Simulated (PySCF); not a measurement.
## Electronic structure of C4H10NSi2 (doublet) in real space

```xyz
17

C    -2.1868   -1.0776   -0.5841
C    -1.3367   -0.4819    0.4732
Si    0.2485    0.3931    0.1524
C     0.7764    1.4355    1.6567
Si    2.0001   -0.9334   -0.6662
C    -0.1226    1.6157   -1.2283
N    -0.3381    2.3265   -2.1014
H    -1.8987   -0.7327   -1.5741
H    -2.1269   -2.1708   -0.5662
H    -3.2363   -0.8245   -0.4166
H    -1.6187   -0.7458    1.4840
H    -0.0014    2.1296    1.9610
H     1.0011    0.7948    2.5043
H     1.6683    2.0155    1.4380
H     1.5652   -1.6791   -1.8490
H     2.4237   -1.9123    0.3403
H     3.1757   -0.1406   -1.0339
```

Geometry: GFN2-xTB.

The calculation used UKS B3LYP, pcH-1 on C H N Si, non-relativistic, mean-field spin-orbit, GIAO in PySCF.

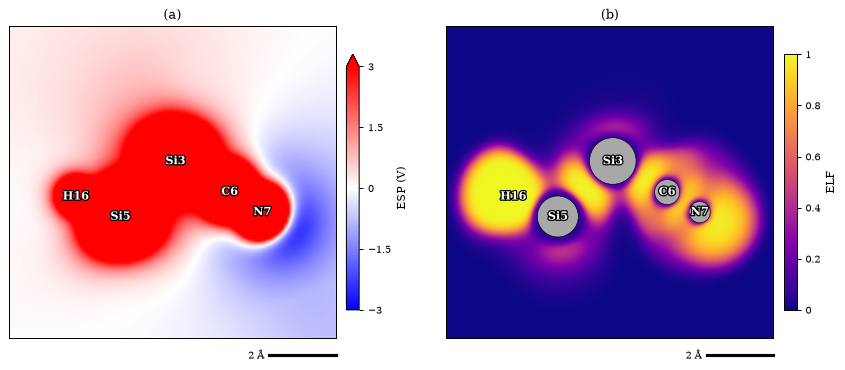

Figure 1. (a) molecular electrostatic potential; (b) electron localisation function on the plane of atoms Si3, Si5 and H16. Grey discs cover the atomic cores in the ELF map.

Describe what can be read from this map.

- The section cuts through Si, C, N and H sites.
- C–N (1.15 Å): the ELF peaks at about 0.85 between the atoms; a short, multiple covalent bond.
- Si–Si (2.34 Å): the ELF peaks at about 1 between the atoms; a covalent bond.
- C–Si (1.88 Å): the ELF peaks at about 1 between the atoms; a shared electron pair.
- Si–H (1.47 Å): the ELF climbs to about 1 towards the hydrogen, as it does in any bond to H.
- The ELF also peaks beside N7, away from the bonds: non-bonding electrons, paired or unpaired.
- In this plane, outside the dense part of the molecule, the potential is most negative (−2.4 V) near N7.

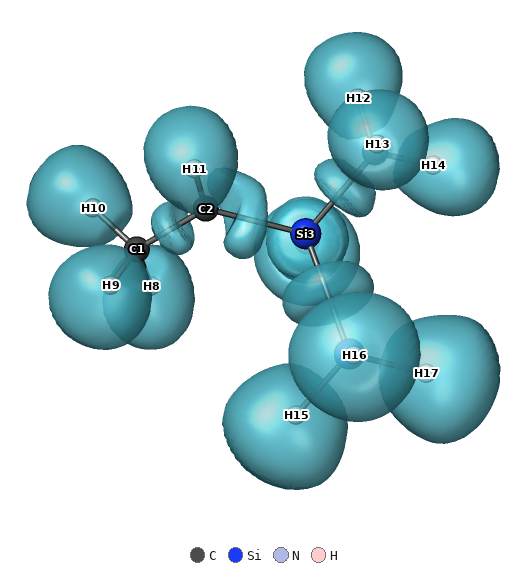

Figure 2. Isosurface of the ELF at 0.8 (cyan), seen at a tilt. Only the valence region is drawn (cores and ρ < 0.01 e/Å³ removed).

Describe the localisation domains.

At this value the surface marks out one region between bonded C–C atoms (shared pairs), one region between bonded C–N atoms (shared pairs), three regions between bonded C–Si atoms (shared pairs), one region between bonded Si–Si atoms (shared pairs), ten regions around hydrogen nuclei and one lobe on N, pointing away from the bonds (non-bonding electrons).


 C–C (1.48 Å): the ELF peaks at about 0.95 between the atoms, as expected for a covalent bond.

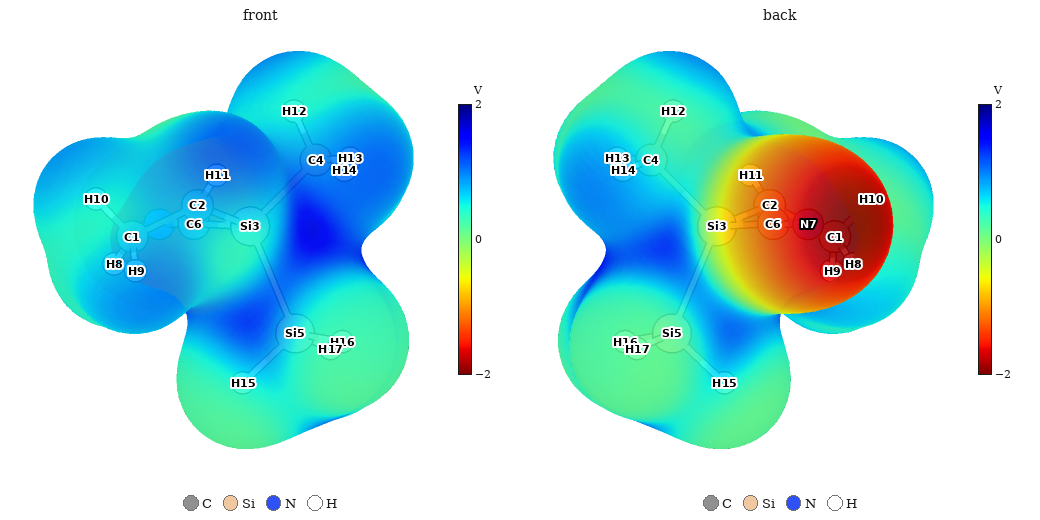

Figure 3. The electrostatic potential painted on the density surface at 0.002 e/bohr³, seen from the front and from behind; red is negative and blue positive.

Which sites attract a positive test charge, and which a negative one?

A positive charge is drawn to the negative regions and a negative charge to the positive ones. The most negative region (about −1.9 V, or −44 kcal/mol for a unit charge) lies over N7, the most positive (about +1.4 V, or +32 kcal/mol for a unit charge) over Si3 and Si5. N7 is a likely acceptor of a hydrogen bond.

The PySCF run behind this (17 atoms in its input) took 2 min (wall time) on one thread of Arm Neoverse V2, with a peak memory of 0.98 GiB. The host was shared, so the time is rough.
